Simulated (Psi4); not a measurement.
# DSD-PBEP86/def2-SVP (density fitting for correlation) run of C3H5Cl (2-chloropropene)

Aim: the vertical ionisation energy of C3H5Cl (2-chloropropene) at DSD-PBEP86/def2-SVP (density fitting for correlation), from 2 runs. 

The calculation is run with Psi4 1.11.

### 1 The structure to begin with

C3H5Cl: 9 atoms, total charge 0, spin state singlet. SMILES: `C=C(C)Cl`. The shape is that of a PBE0-D4/def2-TZVP optimisation.

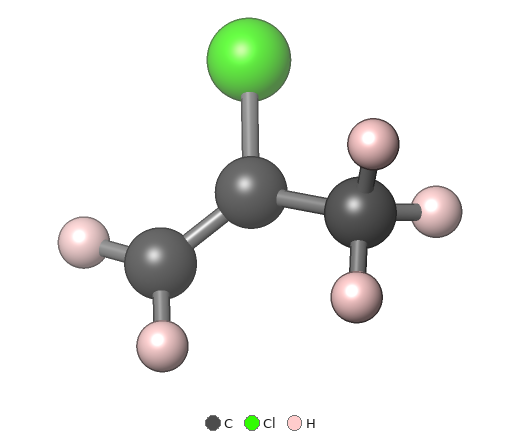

The structure, seen from a chosen angle (carbon dark grey, chlorine green, hydrogen pink).

### 2 The energy at DSD-PBEP86/def2-SVP (density fitting for correlation)

job.py reads:

```python
import psi4

psi4.set_memory(2200000000)
psi4.set_num_threads(1)
psi4.core.set_output_file('output.dat', False)

geom = psi4.geometry("""
0 1
C     -0.43711255     2.46091474    -0.89603254
C     -0.36004952    -0.03705753    -0.80753666
C      0.61064610    -1.60065472     1.31421003
Cl    -1.46869514    -1.79866022    -3.35146708
H     -1.17465376     3.46691045    -2.51463966
H      0.25596340     3.54917022     0.69360508
H     -0.86882048    -2.84923456     2.03355318
H      2.16953787    -2.79807968     0.68066045
H      1.27320298    -0.39332760     2.84766609
units bohr
symmetry c1
no_reorient
no_com
""")

psi4.set_options({
    'reference': 'rks',
    'puream': True,
    'e_convergence': 1e-09,
    'd_convergence': 1e-08,
    'scf_type': 'pk',
    'dft_radial_points': 99,
    'dft_spherical_points': 590,
    'num_frozen_docc': 8,
})

e_tot, wfn = psi4.energy('dsd-pbep86/def2-SVP', molecule=geom, return_wfn=True)
print(f'total energy {e_tot:.8f} hartree = {e_tot * 27.211386:.5f} eV')
for k, v in sorted(psi4.core.scalar_variables().items()):
    print(f'{k:45s} {v:18.10f}')
```

Run with:

```sh
$ python job.py
```

output.dat:

```text
[...]
  Running in c1 symmetry.
[...]
  Nuclear repulsion =  149.772381533680857
[...]
  Multiplicity = 1
[...]
  Nalpha       = 20
  Nbeta        = 20
[...]
    Number of basis functions: 85
[...]
   @RKS iter   1:  -576.25380785530353   -3.29424e-01   5.29990e-03 DIIS/ADIIS
[...]
   @RKS iter  12:  -576.37429892770331   -1.36424e-12   2.57740e-09 DIIS
[...]
    Orbital Energies [Eh]
    ---------------------
    Doubly Occupied:
       1A   -103.636514     2A    -10.930514     3A    -10.875598
       4A    -10.869923     5A    -10.173993     6A     -7.746689
       7A     -7.740984     8A     -7.740833     9A     -1.067111
      10A     -0.936163    11A     -0.869355    12A     -0.672953
      13A     -0.591636    14A     -0.571241    15A     -0.545588
      16A     -0.496998    17A     -0.469593    18A     -0.440997
      19A     -0.400207    20A     -0.328490
[...]
  @RKS Final Energy:  -576.37429892770331
   => Energetics <=
    Nuclear Repulsion Energy =            149.7723815336808570
    One-Electron Energy =               -1088.7117584224988605
    Two-Electron Energy =                 375.7376454562775621
    DFT Exchange-Correlation Energy =     -13.1725674951627809
    Empirical Dispersion Energy =           0.0000000000000000
    VV10 Nonlocal Energy =                  0.0000000000000000
    Total Energy =                       -576.3742989277033075
[...]
 Multipole Moments:
 ------------------------------------------------------------------------------------
     Multipole            Electronic (a.u.)      Nuclear  (a.u.)        Total (a.u.)
 ------------------------------------------------------------------------------------
 L = 1.  Multiply by 2.5417464519 to convert [e a0] to [Debye]
 Dipole X            :         24.6808423          -24.4316832            0.2491591
 Dipole Y            :         24.8735740          -24.6625700            0.2110040
 Dipole Z            :         56.1353816          -55.5702502            0.5651314
 Magnitude           :                                                    0.6526687
[...]
```

The script printed:

```text
total energy -576.66445137 hartree = -15691.83898 eV
CURRENT ENERGY                                   -576.6644513658
CURRENT REFERENCE ENERGY                         -576.3742989277
DD SOLVATION ENERGY                                 0.0000000000
DFT FUNCTIONAL TOTAL ENERGY                      -576.3742989277
DFT TOTAL ENERGY                                 -576.6644513658
DFT VV10 ENERGY                                     0.0000000000
DFT XC ENERGY                                     -13.1725674952
DOUBLE-HYBRID CORRECTION ENERGY                    -0.2901524381
DSD-PBEP86 DOUBLE-HYBRID CORRECTION ENERGY         -0.2901524381
DSD-PBEP86 TOTAL ENERGY                          -576.6644513658
GRID ELECTRONS ALPHA                               20.0000003241
GRID ELECTRONS BETA                                20.0000003241
GRID ELECTRONS TOTAL                               40.0000006482
NUCLEAR REPULSION ENERGY                          149.7723815337
ONE-ELECTRON ENERGY                             -1088.7117584225
PCM POLARIZATION ENERGY                             0.0000000000
PE ENERGY                                           0.0000000000
SCF ITERATION ENERGY                             -576.3742989277
SCF ITERATIONS                                     12.0000000000
SCF TOTAL ENERGY                                 -576.3742989277
TWO-ELECTRON ENERGY                               375.7376454563
XC GRID RADIAL POINTS                              99.0000000000
XC GRID SPHERICAL POINTS                          590.0000000000
XC GRID TOTAL POINTS                           492477.0000000000
```

It took 11 s on 1 thread of Intel Xeon 6975P-C (Granite Rapids), shared host; peak memory 1.4 GiB.

### 3 The doublet cation

calc.py reads:

```python
import psi4

psi4.set_memory(2200000000)
psi4.set_num_threads(1)
psi4.set_output_file('c3h5cl.out', False)

m = psi4.geometry("""
1 2
C     -0.43711255     2.46091474    -0.89603254
C     -0.36004952    -0.03705753    -0.80753666
C      0.61064610    -1.60065472     1.31421003
Cl    -1.46869514    -1.79866022    -3.35146708
H     -1.17465376     3.46691045    -2.51463966
H      0.25596340     3.54917022     0.69360508
H     -0.86882048    -2.84923456     2.03355318
H      2.16953787    -2.79807968     0.68066045
H      1.27320298    -0.39332760     2.84766609
units au
symmetry c1
""")

psi4.set_options({
    'basis': 'def2-SVP',
    'reference': 'uks',
    'puream': True,
    'e_convergence': 1e-09,
    'd_convergence': 1e-08,
    'scf_type': 'pk',
    'dft_radial_points': 99,
    'dft_spherical_points': 590,
    'num_frozen_docc': 8,
    'maxiter': 100,
})

E, wfn = psi4.energy("dsd-pbep86", return_wfn=True)
print('E =', round(E, 9))
for k, v in sorted(psi4.core.scalar_variables().items()):
    print(f'{k:45s} {v:18.10f}')
```

Run with:

```sh
$ python calc.py
```

c3h5cl.out:

```text
[...]
  Running in c1 symmetry.
[...]
  Nuclear repulsion =  149.772381533680829
[...]
  Multiplicity = 2
[...]
  Nalpha       = 20
  Nbeta        = 19
[...]
    Number of basis functions: 85
[...]
   @UKS iter   1:  -575.92581221612943   -1.42868e-03   4.78153e-03 DIIS/ADIIS
[...]
   @UKS iter  16:  -576.03996826763932   -8.98126e-12   9.74900e-09 DIIS
[...]
   @S^2 Observed:                7.576341350E-01
[...]
    Orbital Energies [Eh]
    ---------------------
    Alpha Occupied:
       1A   -103.905303     2A    -11.235352     3A    -11.177567
       4A    -11.087221     5A    -10.440789     6A     -8.012288
       7A     -8.011585     8A     -8.005727     9A     -1.345347
      10A     -1.218601    11A     -1.119040    12A     -0.935256
      13A     -0.858327    14A     -0.827905    15A     -0.787701
      16A     -0.729849    17A     -0.713315    18A     -0.691864
      19A     -0.643849    20A     -0.628656
    Alpha Virtual:
      21A     -0.190146    22A     -0.086934    23A     -0.040637
      24A     -0.003666    25A      0.018236    26A      0.041763
[...]
  @UKS Final Energy:  -576.03996826763932
   => Energetics <=
    Nuclear Repulsion Energy =            149.7723815336808286
    One-Electron Energy =               -1078.4321427110421610
    Two-Electron Energy =                 365.6937756445303194
    DFT Exchange-Correlation Energy =     -13.0739827348083182
    Empirical Dispersion Energy =           0.0000000000000000
    VV10 Nonlocal Energy =                  0.0000000000000000
    Total Energy =                       -576.0399682676393240
  UHF NO Occupations:
  HONO-2 :   18  A 1.9991557
  HONO-1 :   19  A 1.9976453
[...]
 Multipole Moments:
 ------------------------------------------------------------------------------------
     Multipole            Electronic (a.u.)      Nuclear  (a.u.)        Total (a.u.)
 ------------------------------------------------------------------------------------
 L = 1.  Multiply by 2.5417464519 to convert [e a0] to [Debye]
 Dipole X            :         -2.4704755            2.8962868            0.4258113
 Dipole Y            :         -1.5487406            2.7217043            1.1729636
 Dipole Z            :         -5.5875423            6.5806737            0.9931314
 Magnitude           :                                                    1.5948257
[...]
```

Standard output:

```text
E = -576.312151154
CURRENT ENERGY                                   -576.3121511543
CURRENT REFERENCE ENERGY                         -576.0399682676
DD SOLVATION ENERGY                                 0.0000000000
DFT FUNCTIONAL TOTAL ENERGY                      -576.0399682676
DFT TOTAL ENERGY                                 -576.3121511543
DFT VV10 ENERGY                                     0.0000000000
DFT XC ENERGY                                     -13.0739827348
DOUBLE-HYBRID CORRECTION ENERGY                    -0.2721828866
DSD-PBEP86 DOUBLE-HYBRID CORRECTION ENERGY         -0.2721828866
DSD-PBEP86 TOTAL ENERGY                          -576.3121511543
GRID ELECTRONS ALPHA                               20.0000003387
GRID ELECTRONS BETA                                19.0000003097
GRID ELECTRONS TOTAL                               39.0000006484
NUCLEAR REPULSION ENERGY                          149.7723815337
ONE-ELECTRON ENERGY                             -1078.4321427110
PCM POLARIZATION ENERGY                             0.0000000000
PE ENERGY                                           0.0000000000
SCF ITERATION ENERGY                             -576.0399682676
SCF ITERATIONS                                     16.0000000000
SCF TOTAL ENERGY                                 -576.0399682676
TWO-ELECTRON ENERGY                               365.6937756445
XC GRID RADIAL POINTS                              99.0000000000
XC GRID SPHERICAL POINTS                          590.0000000000
XC GRID TOTAL POINTS                           492477.0000000000
```

Wall time 20 s (1 thread of Intel Xeon 6975P-C (Granite Rapids), shared host); peak memory 1.4 GiB.

### 4 What came out

At DSD-PBEP86/def2-SVP (density fitting for correlation), 8 core orbitals frozen:

| quantity | value |
| --- | --- |
| singlet C3H5Cl: total energy | -576.66445 Eh |
| singlet C3H5Cl: HOMO energy (SCF part's orbitals) | -8.94 eV |
| singlet C3H5Cl: LUMO energy (SCF part's orbitals) | 2.66 eV |
| singlet C3H5Cl: HOMO–LUMO gap (SCF part's orbitals) | 11.60 eV |
| doublet cation: total energy | -576.31215 Eh |
| doublet cation: HOMO energy (SCF part's orbitals) (highest over α and β) | -17.11 eV |
| doublet cation: LUMO energy (SCF part's orbitals) (lowest over α and β) | -9.26 eV |
| doublet cation: ⟨S²⟩ | 0.758 |
| vertical ionisation energy (to the doublet cation) | 9.587 eV |

The vertical ionisation energy comes to 9.59 eV (925 kJ/mol). −ε(HOMO) before ionisation, 8.94 eV, is 0.65 eV below this ionisation energy. With no_com the log's rotational constants are taken about the origin, not the centre of mass, so they aren't the molecule's.
